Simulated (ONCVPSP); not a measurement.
# Tl: pseudopotential generation

System: thallium (Tl, Z = 81), core [Xe] 4f14 5d10, reference valence 6s1.5 6p1.5, valence charge 3.
Method: ONCV potential, PBE, scalar-relativistic, made with ONCVPSP 4.0.1.

**Input**
```
# ATOM AND REFERENCE CONFIGURATION
# atsym  z   nc   nv     iexc    psfile
  Tl 81.00   13    2        4      upf
#
#   n    l    f
    1    0    2.00
    2    0    2.00
    2    1    6.00
    3    0    2.00
    3    1    6.00
    3    2   10.00
    4    0    2.00
    4    1    6.00
    4    2   10.00
    4    3   14.00
    5    0    2.00
    5    1    6.00
    5    2   10.00
    6    0    1.50
    6    1    1.50
#
# PSEUDOPOTENTIAL AND OPTIMIZATION
# lmax
    1
#
#   l,   rc,      ep,       ncon, nbas, qcut
    0    1.90    0.00    4    9    4.10
    1    2.75    0.00    3    7    3.00
#
# LOCAL POTENTIAL
# lloc, lpopt,  rc(5),   dvloc0
    4    4    1.40    1.00
#
# VANDERBILT-KLEINMAN-BYLANDER PROJECTORs
# l, nproj, debl
    0    1    0.80
    1    2    2.90
#
# MODEL CORE CHARGE
# icmod, fcfact, rcfact
    3    3.25    1.70
#
# LOG DERIVATIVE ANALYSIS
# epsh1, epsh2, depsh
   -2.00    5.00    0.02
#
# OUTPUT GRID
# rlmax, drl
    6.00    0.01
#
# TEST CONFIGURATIONS
# ncnf
    4
# nvcnf
#   n    l    f
    2
    6    0    2.00
    6    1    1.00
#
    2
    6    0    2.00
    6    1    0.00
#
    2
    6    0    1.00
    6    1    0.00
#
    2
    6    0    1.00
    6    1    1.00
#
```

Hardware: 1 CPU thread, shared host.

Run as:
```bash
oncvpsp.x < Tl.dat > Tl.out
```

**Log (extracts)**
```
ONCVPSP  (Optimized Norm-Conservinng Vanderbilt PSeudopotential)
scalar-relativistic version 4.0.1

#   n    l    f        energy (Ha)
    1    0    2.00    -3.1472038E+03
    2    0    2.00    -5.6037466E+02
    2    1    6.00    -4.8187404E+02
    3    0    2.00    -1.3378493E+02
    3    1    6.00    -1.1119696E+02
    3    2   10.00    -8.7825015E+01
    4    0    2.00    -2.9888957E+01
    4    1    6.00    -2.2486725E+01
    4    2   10.00    -1.3818511E+01
    4    3   14.00    -4.2270373E+00
    5    0    2.00    -4.8511028E+00
    5    1    6.00    -2.8334927E+00
    5    2   10.00    -6.0390694E-01
    6    0    1.50    -3.7467436E-01
    6    1    1.50    -1.0241711E-01

Reference configufation results
  iterations    24
  all-electron total energy (Ha)   -2.02458114D+04

Begin loop to  construct optimized pseudo wave functions
and semi-local pseudopoentials for all angular momenta

Calculating optimized projector #   1

 for l=   0

    Fraction of norm inside rc  0.275025
    Optimizing pswf for qcut=   4.11 a_B^-1,  ecut=   8.45 Ha
    Residual kinetic energy error=  7.77D-05 Ha
 ERROR pspot:  first pseudo wave function has node,          program will stop
 ERROR pspot: try changing psp parameters for this l
```

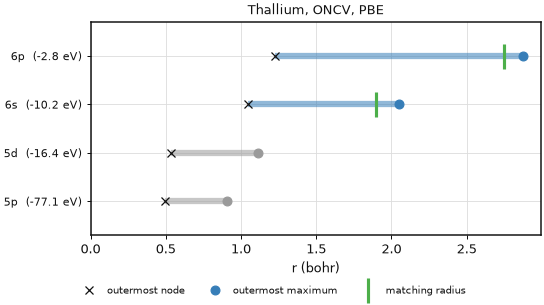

**Figure 1.** Outer shells of the all-electron reference atom: each bar runs from the outermost node (or the nucleus) to the outermost maximum of u(r); the tick is the radius chosen for the pseudo-wave. Shells without a tick have no pseudo-wave of their own. Levels, nodes and maxima are from ld1.x, scalar-relativistic.

- Radii against the shells: 6s: 1.90 bohr, between node and maximum; 6p: 2.75 bohr, between node and maximum.

**Outcome**

- outcome: ended with an error

**What went wrong**

The generator stopped with the message “ERROR pspot: first pseudo wave function has node, program will stop”. In words: the optimised pseudo-wave of the first projector has a node, so the radial equation cannot be inverted for a potential. It was at work on the s channel when it stopped.

The ONCVPSP run behind this lasted 0.27 s of wall time on one thread (processor not recorded).
